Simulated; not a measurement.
Molecular dynamics, with input and output: GaH₃Cl₂O (part 1 of 3)

System: GaH₃Cl₂O.
Method: RKS PBE/def2-SVP.

It belongs to a series of runs on one base structure; here: dynamics from the highest image of the converged band. Figures and captions count atoms from 1; the log counts them from 0 in places.

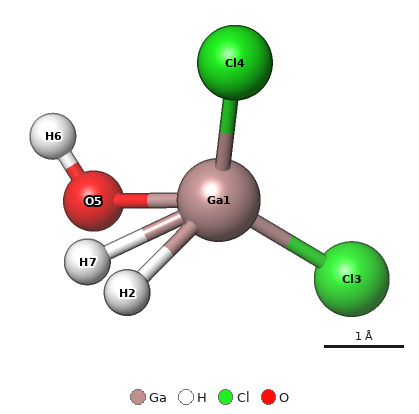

The structure as given in the input (ball-and-stick view, seen at an oblique angle; atoms are numbered from 1 in the order of the input). Sticks mark near contacts. Bond lengths as drawn: Cl–Ga 2.15 to 2.16 Å, Ga–H 1.84 to 1.86 Å, Ga–O 1.94 Å and H–O 0.98 Å.

Input
```yaml
crystal:
  periodic: [false, false, false]
  atoms:
    - { symbol: Ga, position_ang: [0.058448, -0.304984, -0.152156] }
    - { symbol: H, position_ang: [0.015296, -0.083993, 1.671516] }
    - { symbol: Cl, position_ang: [1.880747, 0.460261, -0.992355] }
    - { symbol: Cl, position_ang: [-1.871481, 0.154391, -0.999591] }
    - { symbol: O, position_ang: [0.178191, -2.071017, 0.635215] }
    - { symbol: H, position_ang: [-0.611398, -2.633564, 0.495014] }
    - { symbol: H, position_ang: [0.022597, -1.068896, 1.539956] }
basis:
  gaussian: { orbitals: def2-SVP }
hamiltonian:
  xc: pbe
md:
  timestep: 0.5
  n_steps: 200
  ensemble: nve
  temperature: 100.0
  initial_velocities: maxwell_boltzmann
  seed: 10892
```

Command:
```bash
dft run input.yaml --threads 2 --pin off --max-ram 3072MiB --backend cpu --events-out ev --progress --plain --runs-dir out
```

What the program printed
```
Engine: dft, aarch64-unknown-linux-gnu
Functional definition: PBE
  parameter kappa = 0.804
  parameter beta = 0.06672455060314922
  exchange = pbe_x(kappa = kappa, mu = beta*pi^2/3)
  correlation = pbe_c(beta = beta)
1062 factors; their error is unknown
mean field evaluation 1: about -79478.4894 eV, gradient 6.2e1 eV
mean field evaluation 2: about -79419.9490 eV, gradient 1.7e2 eV
mean field evaluation 4: about -79484.4644 eV, gradient 1.6e1 eV
mean field evaluation 8: about -79484.9020 eV, gradient 1.7e-1 eV
mean field evaluation 16: about -79484.8482 eV, gradient 1.1e-4 eV
mean field -79484.84819454 eV, -2921.0142943842 hartree, gradient 4.8e-5 eV, S^2 0.000000; 0 other end points of the search recorded, 0 dependent functions left out
the calculation of the forces begins
reference -79484.84823089 eV, -2921.0142957199 hartree; 38, 38 occupied and 59, 59 virtual orbitals, 1062 factors
md step     0: t =     0.00 fs  T =   100.0 K  F+E_penalty+E_count = -79484.84819454 eV  E_kin = 0.064630 eV  conserved = -79484.78356454 eV  (27 SCF iters)
these checks for a lower state are left out or cut short: starts, cluster_reference, orbital_swaps, neighbouring_geometries, increment
1062 factors; their error is unknown
mean field -79484.84769965 eV, -2921.0142761972 hartree, gradient 5.4e-6 eV, S^2 0.000000; 0 other end points of the search recorded, 0 dependent functions left out
the calculation of the forces begins
reference -79484.84773600 eV, -2921.0142775333 hartree; 38, 38 occupied and 59, 59 virtual orbitals, 1062 factors
md step     1: t =     0.50 fs  T =    99.2 K  F+E_penalty+E_count = -79484.84769965 eV  E_kin = 0.064140 eV  conserved = -79484.78355934 eV  (31 SCF iters)
[... from here on the SCF iterations and repeated set-up lines of each step are left out, up to the last step ...]
md step     2: t =     1.00 fs  T =    96.7 K  F+E_penalty+E_count = -79484.84606238 eV  E_kin = 0.062524 eV  conserved = -79484.78353829 eV  (30 SCF iters)
md step     3: t =     1.50 fs  T =    93.0 K  F+E_penalty+E_count = -79484.84363748 eV  E_kin = 0.060130 eV  conserved = -79484.78350767 eV  (30 SCF iters)
md step     4: t =     2.00 fs  T =    88.9 K  F+E_penalty+E_count = -79484.84092580 eV  E_kin = 0.057449 eV  conserved = -79484.78347657 eV  (30 SCF iters)
md step     5: t =     2.50 fs  T =    85.1 K  F+E_penalty+E_count = -79484.83843374 eV  E_kin = 0.054981 eV  conserved = -79484.78345237 eV  (30 SCF iters)
md step     6: t =     3.00 fs  T =    82.2 K  F+E_penalty+E_count = -79484.83655635 eV  E_kin = 0.053117 eV  conserved = -79484.78343903 eV  (30 SCF iters)
md step     7: t =     3.50 fs  T =    80.6 K  F+E_penalty+E_count = -79484.83551409 eV  E_kin = 0.052078 eV  conserved = -79484.78343641 eV  (30 SCF iters)
md step     8: t =     4.00 fs  T =    80.3 K  F+E_penalty+E_count = -79484.83535601 eV  E_kin = 0.051915 eV  conserved = -79484.78344077 eV  (30 SCF iters)
md step     9: t =     4.50 fs  T =    81.3 K  F+E_penalty+E_count = -79484.83601998 eV  E_kin = 0.052573 eV  conserved = -79484.78344657 eV  (30 SCF iters)
md step    10: t =     5.00 fs  T =    83.5 K  F+E_penalty+E_count = -79484.83741931 eV  E_kin = 0.053970 eV  conserved = -79484.78344939 eV  (30 SCF iters)
md step    11: t =     5.50 fs  T =    86.7 K  F+E_penalty+E_count = -79484.83951134 eV  E_kin = 0.056063 eV  conserved = -79484.78344843 eV  (30 SCF iters)
md step    12: t =     6.00 fs  T =    91.1 K  F+E_penalty+E_count = -79484.84230841 eV  E_kin = 0.058861 eV  conserved = -79484.78344724 eV  (30 SCF iters)
md step    13: t =     6.50 fs  T =    96.5 K  F+E_penalty+E_count = -79484.84582320 eV  E_kin = 0.062372 eV  conserved = -79484.78345131 eV  (29 SCF iters)
md step    14: t =     7.00 fs  T =   102.9 K  F+E_penalty+E_count = -79484.84998550 eV  E_kin = 0.066522 eV  conserved = -79484.78346332 eV  (30 SCF iters)
md step    15: t =     7.50 fs  T =   110.0 K  F+E_penalty+E_count = -79484.85459941 eV  E_kin = 0.071118 eV  conserved = -79484.78348104 eV  (30 SCF iters)
md step    16: t =     8.00 fs  T =   117.4 K  F+E_penalty+E_count = -79484.85938802 eV  E_kin = 0.075893 eV  conserved = -79484.78349546 eV  (30 SCF iters)
md step    17: t =     8.50 fs  T =   124.8 K  F+E_penalty+E_count = -79484.86412901 eV  E_kin = 0.080633 eV  conserved = -79484.78349627 eV  (30 SCF iters)
md step    18: t =     9.00 fs  T =   132.0 K  F+E_penalty+E_count = -79484.86881220 eV  E_kin = 0.085336 eV  conserved = -79484.78347646 eV  (28 SCF iters)
md step    19: t =     9.50 fs  T =   139.7 K  F+E_penalty+E_count = -79484.87374088 eV  E_kin = 0.090302 eV  conserved = -79484.78343848 eV  (30 SCF iters)
md step    20: t =    10.00 fs  T =   148.7 K  F+E_penalty+E_count = -79484.87951098 eV  E_kin = 0.096120 eV  conserved = -79484.78339057 eV  (30 SCF iters)
md step    21: t =    10.50 fs  T =   160.2 K  F+E_penalty+E_count = -79484.88687664 eV  E_kin = 0.103530 eV  conserved = -79484.78334674 eV  (30 SCF iters)
md step    22: t =    11.00 fs  T =   175.2 K  F+E_penalty+E_count = -79484.89653260 eV  E_kin = 0.113210 eV  conserved = -79484.78332233 eV  (30 SCF iters)
md step    23: t =    11.50 fs  T =   194.3 K  F+E_penalty+E_count = -79484.90887835 eV  E_kin = 0.125548 eV  conserved = -79484.78333043 eV  (30 SCF iters)
md step    24: t =    12.00 fs  T =   217.3 K  F+E_penalty+E_count = -79484.92382382 eV  E_kin = 0.140446 eV  conserved = -79484.78337811 eV  (30 SCF iters)
md step    25: t =    12.50 fs  T =   243.3 K  F+E_penalty+E_count = -79484.94069361 eV  E_kin = 0.157230 eV  conserved = -79484.78346345 eV  (29 SCF iters)
md step    26: t =    13.00 fs  T =   270.3 K  F+E_penalty+E_count = -79484.95828083 eV  E_kin = 0.174709 eV  conserved = -79484.78357150 eV  (29 SCF iters)
md step    27: t =    13.50 fs  T =   296.2 K  F+E_penalty+E_count = -79484.97510297 eV  E_kin = 0.191430 eV  conserved = -79484.78367274 eV  (29 SCF iters)
md step    28: t =    14.00 fs  T =   319.0 K  F+E_penalty+E_count = -79484.98988105 eV  E_kin = 0.206157 eV  conserved = -79484.78372431 eV  (28 SCF iters)
md step    29: t =    14.50 fs  T =   338.1 K  F+E_penalty+E_count = -79485.00218038 eV  E_kin = 0.218495 eV  conserved = -79484.78368549 eV  (27 SCF iters)
md step    30: t =    15.00 fs  T =   355.0 K  F+E_penalty+E_count = -79485.01296313 eV  E_kin = 0.229414 eV  conserved = -79484.78354945 eV  (27 SCF iters)
md step    31: t =    15.50 fs  T =   373.3 K  F+E_penalty+E_count = -79485.02460398 eV  E_kin = 0.241233 eV  conserved = -79484.78337117 eV  (28 SCF iters)
md step    32: t =    16.00 fs  T =   397.2 K  F+E_penalty+E_count = -79485.03998582 eV  E_kin = 0.256728 eV  conserved = -79484.78325791 eV  (28 SCF iters)
md step    33: t =    16.50 fs  T =   429.5 K  F+E_penalty+E_count = -79485.06087021 eV  E_kin = 0.277568 eV  conserved = -79484.78330208 eV  (28 SCF iters)
md step    34: t =    17.00 fs  T =   468.9 K  F+E_penalty+E_count = -79485.08655679 eV  E_kin = 0.303057 eV  conserved = -79484.78350014 eV  (30 SCF iters)
md step    35: t =    17.50 fs  T =   511.0 K  F+E_penalty+E_count = -79485.11397659 eV  E_kin = 0.330232 eV  conserved = -79484.78374492 eV  (30 SCF iters)
md step    36: t =    18.00 fs  T =   549.9 K  F+E_penalty+E_count = -79485.13930992 eV  E_kin = 0.355405 eV  conserved = -79484.78390495 eV  (30 SCF iters)
md step    37: t =    18.50 fs  T =   581.9 K  F+E_penalty+E_count = -79485.15998230 eV  E_kin = 0.376070 eV  conserved = -79484.78391211 eV  (30 SCF iters)
md step    38: t =    19.00 fs  T =   606.5 K  F+E_penalty+E_count = -79485.17575517 eV  E_kin = 0.391971 eV  conserved = -79484.78378391 eV  (28 SCF iters)
md step    39: t =    19.50 fs  T =   626.5 K  F+E_penalty+E_count = -79485.18851311 eV  E_kin = 0.404921 eV  conserved = -79484.78359244 eV  (29 SCF iters)
md step    40: t =    20.00 fs  T =   646.4 K  F+E_penalty+E_count = -79485.20117459 eV  E_kin = 0.417753 eV  conserved = -79484.78342156 eV  (30 SCF iters)
md step    41: t =    20.50 fs  T =   670.0 K  F+E_penalty+E_count = -79485.21637790 eV  E_kin = 0.433039 eV  conserved = -79484.78333845 eV  (29 SCF iters)
md step    42: t =    21.00 fs  T =   699.4 K  F+E_penalty+E_count = -79485.23540693 eV  E_kin = 0.452026 eV  conserved = -79484.78338077 eV  (29 SCF iters)
md step    43: t =    21.50 fs  T =   733.5 K  F+E_penalty+E_count = -79485.25759609 eV  E_kin = 0.474048 eV  conserved = -79484.78354805 eV  (29 SCF iters)
md step    44: t =    22.00 fs  T =   768.3 K  F+E_penalty+E_count = -79485.28036808 eV  E_kin = 0.496575 eV  conserved = -79484.78379271 eV  (29 SCF iters)
md step    45: t =    22.50 fs  T =   798.4 K  F+E_penalty+E_count = -79485.30004408 eV  E_kin = 0.516031 eV  conserved = -79484.78401337 eV  (29 SCF iters)
md step    46: t =    23.00 fs  T =   819.1 K  F+E_penalty+E_count = -79485.31345510 eV  E_kin = 0.529376 eV  conserved = -79484.78407937 eV  (29 SCF iters)
md step    47: t =    23.50 fs  T =   829.3 K  F+E_penalty+E_count = -79485.31991351 eV  E_kin = 0.536007 eV  conserved = -79484.78390655 eV  (29 SCF iters)
md step    48: t =    24.00 fs  T =   833.6 K  F+E_penalty+E_count = -79485.32234934 eV  E_kin = 0.538788 eV  conserved = -79484.78356169 eV  (29 SCF iters)
md step    49: t =    24.50 fs  T =   839.9 K  F+E_penalty+E_count = -79485.32613105 eV  E_kin = 0.542849 eV  conserved = -79484.78328162 eV  (29 SCF iters)
md step    50: t =    25.00 fs  T =   854.4 K  F+E_penalty+E_count = -79485.33549258 eV  E_kin = 0.552196 eV  conserved = -79484.78329695 eV  (30 SCF iters)
md step    51: t =    25.50 fs  T =   876.6 K  F+E_penalty+E_count = -79485.35017482 eV  E_kin = 0.566570 eV  conserved = -79484.78360441 eV  (30 SCF iters)
md step    52: t =    26.00 fs  T =   899.8 K  F+E_penalty+E_count = -79485.36549350 eV  E_kin = 0.581527 eV  conserved = -79484.78396616 eV  (30 SCF iters)
md step    53: t =    26.50 fs  T =   915.5 K  F+E_penalty+E_count = -79485.37584057 eV  E_kin = 0.591703 eV  conserved = -79484.78413728 eV  (30 SCF iters)
md step    54: t =    27.00 fs  T =   919.6 K  F+E_penalty+E_count = -79485.37838410 eV  E_kin = 0.594336 eV  conserved = -79484.78404859 eV  (30 SCF iters)
md step    55: t =    27.50 fs  T =   913.6 K  F+E_penalty+E_count = -79485.37427163 eV  E_kin = 0.590481 eV  conserved = -79484.78379110 eV  (29 SCF iters)
md step    56: t =    28.00 fs  T =   903.4 K  F+E_penalty+E_count = -79485.36735874 eV  E_kin = 0.583847 eV  conserved = -79484.78351124 eV  (30 SCF iters)
md step    57: t =    28.50 fs  T =   895.3 K  F+E_penalty+E_count = -79485.36195645 eV  E_kin = 0.578625 eV  conserved = -79484.78333137 eV  (29 SCF iters)
md step    58: t =    29.00 fs  T =   893.6 K  F+E_penalty+E_count = -79485.36086829 eV  E_kin = 0.577549 eV  conserved = -79484.78331896 eV  (28 SCF iters)
md step    59: t =    29.50 fs  T =   898.7 K  F+E_penalty+E_count = -79485.36428183 eV  E_kin = 0.580801 eV  conserved = -79484.78348036 eV  (29 SCF iters)
md step    60: t =    30.00 fs  T =   906.6 K  F+E_penalty+E_count = -79485.36967692 eV  E_kin = 0.585921 eV  conserved = -79484.78375575 eV  (28 SCF iters)
md step    61: t =    30.50 fs  T =   911.0 K  F+E_penalty+E_count = -79485.37282754 eV  E_kin = 0.588810 eV  conserved = -79484.78401769 eV  (29 SCF iters)
md step    62: t =    31.00 fs  T =   906.3 K  F+E_penalty+E_count = -79485.36984690 eV  E_kin = 0.585744 eV  conserved = -79484.78410262 eV  (28 SCF iters)
md step    63: t =    31.50 fs  T =   890.9 K  F+E_penalty+E_count = -79485.35968373 eV  E_kin = 0.575777 eV  conserved = -79484.78390664 eV  (28 SCF iters)
md step    64: t =    32.00 fs  T =   869.6 K  F+E_penalty+E_count = -79485.34555758 eV  E_kin = 0.562044 eV  conserved = -79484.78351344 eV  (28 SCF iters)
md step    65: t =    32.50 fs  T =   851.5 K  F+E_penalty+E_count = -79485.33353256 eV  E_kin = 0.550331 eV  conserved = -79484.78320138 eV  (29 SCF iters)
md step    66: t =    33.00 fs  T =   843.4 K  F+E_penalty+E_count = -79485.32832332 eV  E_kin = 0.545102 eV  conserved = -79484.78322182 eV  (28 SCF iters)
md step    67: t =    33.50 fs  T =   845.0 K  F+E_penalty+E_count = -79485.32963404 eV  E_kin = 0.546092 eV  conserved = -79484.78354189 eV  (28 SCF iters)
md step    68: t =    34.00 fs  T =   849.0 K  F+E_penalty+E_count = -79485.33262694 eV  E_kin = 0.548740 eV  conserved = -79484.78388652 eV  (28 SCF iters)
md step    69: t =    34.50 fs  T =   847.8 K  F+E_penalty+E_count = -79485.33195340 eV  E_kin = 0.547940 eV  conserved = -79484.78401344 eV  (28 SCF iters)
md step    70: t =    35.00 fs  T =   837.9 K  F+E_penalty+E_count = -79485.32544108 eV  E_kin = 0.541556 eV  conserved = -79484.78388521 eV  (28 SCF iters)
md step    71: t =    35.50 fs  T =   822.0 K  F+E_penalty+E_count = -79485.31484872 eV  E_kin = 0.531232 eV  conserved = -79484.78361690 eV  (28 SCF iters)
md step    72: t =    36.00 fs  T =   805.9 K  F+E_penalty+E_count = -79485.30422023 eV  E_kin = 0.520863 eV  conserved = -79484.78335742 eV  (28 SCF iters)
md step    73: t =    36.50 fs  T =   795.8 K  F+E_penalty+E_count = -79485.29757085 eV  E_kin = 0.514354 eV  conserved = -79484.78321720 eV  (28 SCF iters)
md step    74: t =    37.00 fs  T =   795.1 K  F+E_penalty+E_count = -79485.29709370 eV  E_kin = 0.513846 eV  conserved = -79484.78324819 eV  (28 SCF iters)
md step    75: t =    37.50 fs  T =   802.8 K  F+E_penalty+E_count = -79485.30229983 eV  E_kin = 0.518859 eV  conserved = -79484.78344103 eV  (28 SCF iters)
md step    76: t =    38.00 fs  T =   814.6 K  F+E_penalty+E_count = -79485.31019036 eV  E_kin = 0.526471 eV  conserved = -79484.78371889 eV  (29 SCF iters)
md step    77: t =    38.50 fs  T =   824.1 K  F+E_penalty+E_count = -79485.31652971 eV  E_kin = 0.532589 eV  conserved = -79484.78394057 eV  (28 SCF iters)
md step    78: t =    39.00 fs  T =   826.4 K  F+E_penalty+E_count = -79485.31808191 eV  E_kin = 0.534133 eV  conserved = -79484.78394915 eV  (28 SCF iters)
md step    79: t =    39.50 fs  T =   822.0 K  F+E_penalty+E_count = -79485.31495308 eV  E_kin = 0.531264 eV  conserved = -79484.78368888 eV  (28 SCF iters)
md step    80: t =    40.00 fs  T =   816.9 K  F+E_penalty+E_count = -79485.31125783 eV  E_kin = 0.527939 eV  conserved = -79484.78331895 eV  (28 SCF iters)
md step    81: t =    40.50 fs  T =   819.2 K  F+E_penalty+E_count = -79485.31260722 eV  E_kin = 0.529466 eV  conserved = -79484.78314111 eV  (28 SCF iters)
md step    82: t =    41.00 fs  T =   832.9 K  F+E_penalty+E_count = -79485.32164476 eV  E_kin = 0.538325 eV  conserved = -79484.78332007 eV  (27 SCF iters)
md step    83: t =    41.50 fs  T =   854.0 K  F+E_penalty+E_count = -79485.33567133 eV  E_kin = 0.551969 eV  conserved = -79484.78370207 eV  (27 SCF iters)
md step    84: t =    42.00 fs  T =   874.0 K  F+E_penalty+E_count = -79485.34886622 eV  E_kin = 0.564882 eV  conserved = -79484.78398443 eV  (27 SCF iters)
md step    85: t =    42.50 fs  T =   886.2 K  F+E_penalty+E_count = -79485.35676195 eV  E_kin = 0.572763 eV  conserved = -79484.78399944 eV  (27 SCF iters)
md step    86: t =    43.00 fs  T =   889.8 K  F+E_penalty+E_count = -79485.35888183 eV  E_kin = 0.575086 eV  conserved = -79484.78379616 eV  (28 SCF iters)
md step    87: t =    43.50 fs  T =   889.1 K  F+E_penalty+E_count = -79485.35818121 eV  E_kin = 0.574653 eV  conserved = -79484.78352870 eV  (28 SCF iters)
md step    88: t =    44.00 fs  T =   890.3 K  F+E_penalty+E_count = -79485.35875237 eV  E_kin = 0.575415 eV  conserved = -79484.78333752 eV  (28 SCF iters)
md step    89: t =    44.50 fs  T =   897.9 K  F+E_penalty+E_count = -79485.36359503 eV  E_kin = 0.580294 eV  conserved = -79484.78330087 eV  (27 SCF iters)
md step    90: t =    45.00 fs  T =   912.7 K  F+E_penalty+E_count = -79485.37331254 eV  E_kin = 0.589880 eV  conserved = -79484.78343270 eV  (27 SCF iters)
md step    91: t =    45.50 fs  T =   931.7 K  F+E_penalty+E_count = -79485.38586378 eV  E_kin = 0.602177 eV  conserved = -79484.78368700 eV  (27 SCF iters)
md step    92: t =    46.00 fs  T =   949.1 K  F+E_penalty+E_count = -79485.39733065 eV  E_kin = 0.613374 eV  conserved = -79484.78395621 eV  (26 SCF iters)
md step    93: t =    46.50 fs  T =   958.7 K  F+E_penalty+E_count = -79485.40367058 eV  E_kin = 0.619583 eV  conserved = -79484.78408710 eV  (27 SCF iters)
md step    94: t =    47.00 fs  T =   958.0 K  F+E_penalty+E_count = -79485.40309517 eV  E_kin = 0.619140 eV  conserved = -79484.78395521 eV  (27 SCF iters)
md step    95: t =    47.50 fs  T =   950.4 K  F+E_penalty+E_count = -79485.39784819 eV  E_kin = 0.614253 eV  conserved = -79484.78359506 eV  (25 SCF iters)
md step    96: t =    48.00 fs  T =   944.2 K  F+E_penalty+E_count = -79485.39349546 eV  E_kin = 0.610238 eV  conserved = -79484.78325707 eV  (26 SCF iters)
md step    97: t =    48.50 fs  T =   946.7 K  F+E_penalty+E_count = -79485.39510454 eV  E_kin = 0.611873 eV  conserved = -79484.78323116 eV  (26 SCF iters)
md step    98: t =    49.00 fs  T =   958.5 K  F+E_penalty+E_count = -79485.40302055 eV  E_kin = 0.619471 eV  conserved = -79484.78354940 eV  (26 SCF iters)
md step    99: t =    49.50 fs  T =   972.4 K  F+E_penalty+E_count = -79485.41241761 eV  E_kin = 0.628474 eV  conserved = -79484.78394411 eV  (28 SCF iters)
md step   100: t =    50.00 fs  T =   979.5 K  F+E_penalty+E_count = -79485.41720008 eV  E_kin = 0.633076 eV  conserved = -79484.78412361 eV  (26 SCF iters)
md step   101: t =    50.50 fs  T =   975.4 K  F+E_penalty+E_count = -79485.41439512 eV  E_kin = 0.630389 eV  conserved = -79484.78400622 eV  (26 SCF iters)
md step   102: t =    51.00 fs  T =   962.2 K  F+E_penalty+E_count = -79485.40555214 eV  E_kin = 0.621843 eV  conserved = -79484.78370925 eV  (25 SCF iters)
md step   103: t =    51.50 fs  T =   946.5 K  F+E_penalty+E_count = -79485.39510735 eV  E_kin = 0.611697 eV  conserved = -79484.78341046 eV  (26 SCF iters)
md step   104: t =    52.00 fs  T =   935.2 K  F+E_penalty+E_count = -79485.38766173 eV  E_kin = 0.604416 eV  conserved = -79484.78324605 eV  (25 SCF iters)
md step   105: t =    52.50 fs  T =   932.3 K  F+E_penalty+E_count = -79485.38579349 eV  E_kin = 0.602517 eV  conserved = -79484.78327618 eV  (27 SCF iters)
md step   106: t =    53.00 fs  T =   937.0 K  F+E_penalty+E_count = -79485.38905152 eV  E_kin = 0.605566 eV  conserved = -79484.78348542 eV  (26 SCF iters)
md step   107: t =    53.50 fs  T =   944.5 K  F+E_penalty+E_count = -79485.39419850 eV  E_kin = 0.610411 eV  conserved = -79484.78378748 eV  (26 SCF iters)
```

Cost: the PBE/def2-SVP dynamics run behind this (7 atoms in its input) took 7.8 min (wall time) on 2 threads of Arm Neoverse N1, with a peak memory of 0.19 GiB. The host was shared, and the program was a development build.
